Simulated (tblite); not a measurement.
Frequency calculation, with input and output: C3H5CuFO (charge +1)

The run: frequency calculation of C3H5CuFO, charge +1. Method and program: GFN2-xTB harmonic vibrations, gas phase (tblite 0.8.0).

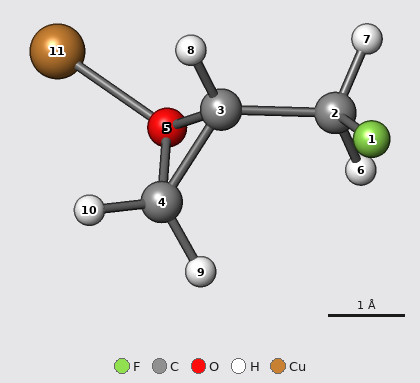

Figure 1. The structure as given in the input (ball-and-stick view, seen at a tilt; atoms are numbered from 1 in the order of the input). Sticks mark near contacts.

The input
```
{"job": {"kind": "ir", "xc": "GFN2-xTB", "basis": "xTB"}, "charge": 1, "multiplicity": 1}
F      1.801506    -0.944939    -0.362408
C      1.233557     0.281183    -0.191963
C     -0.094143     0.083655     0.516131
C     -1.302832    -0.227357    -0.254043
O     -1.089140     1.076265     0.285929
H      1.096395     0.727700    -1.182427
H      1.925311     0.881996     0.407935
H     -0.020341    -0.280257     1.537186
H     -1.236630    -0.270113    -1.334935
H     -2.098505    -0.808066     0.193962
Cu    -2.206256     2.101097     1.542251
```

The first line tells a small driver script what to run in tblite; the rest is the geometry in Å.

Run on 1 CPU thread, shared host.

Command:
```bash
OMP_NUM_THREADS=1 python <driver script> task.json out
```

The program's output
```
mode    cm-1     km/mol
  1      17.4      6.18
  2      89.6      0.21
  3     112.3      7.24
  4     209.4      5.39
  5     279.3     29.34
  6     388.0      6.00
  7     501.2      4.59
  8     864.1     15.61
  9     883.1      6.57
 10     953.6     53.01
 11    1003.9     45.30
 12    1030.9     20.09
 13    1069.3     70.52
 14    1086.1      7.79
 15    1095.4     12.49
 16    1114.0      9.08
 17    1179.1      5.57
 18    1222.0     24.55
 19    1289.7      4.02
 20    1368.7     16.67
 21    1424.6      7.02
 22    1450.2     22.57
 23    2952.4      3.34
 24    2954.5      6.91
 25    3020.3      2.77
 26    3050.5      3.49
 27    3078.8      0.39
ZPE 201.502  H(298)-E 222.735  G(298)-E 115.305 kJ/mol  S 360.32 J/(mol K)
```

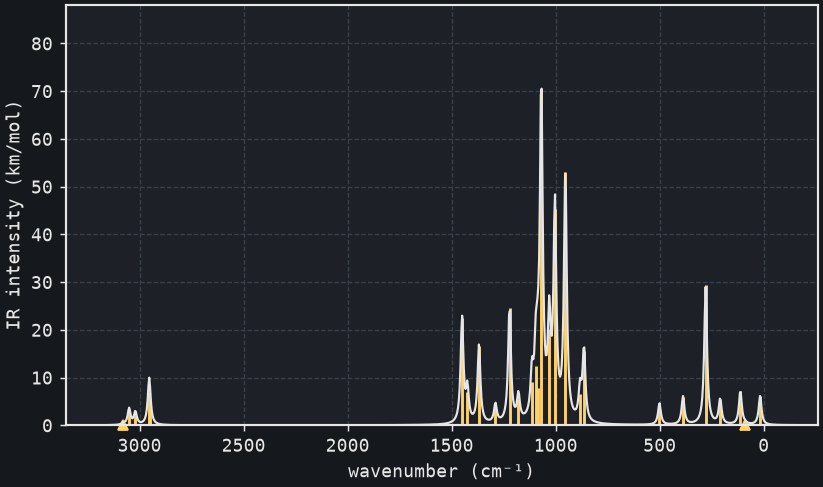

Figure 2. Harmonic infrared spectrum, unscaled: sticks (degenerate modes added up, dark ones marked on the axis) with a Lorentzian envelope of 16 cm⁻¹ full width, scaled to the tallest stick. 27 modes from 17 to 3079 cm⁻¹, none imaginary. The strongest line is at 1069 cm⁻¹ (71 km/mol).

Results in brief

```csv
quantity,value
outcome,converged
total energy,−576.5029 eV
zero-point energy,48.1600 kcal/mol
peak memory,0.42 GiB
```

Timing: the GFN2-xTB harmonic vibrations run behind this (11 atoms in its input) took 0.21 s on one thread of Arm Neoverse V2. The machine was shared with other jobs.
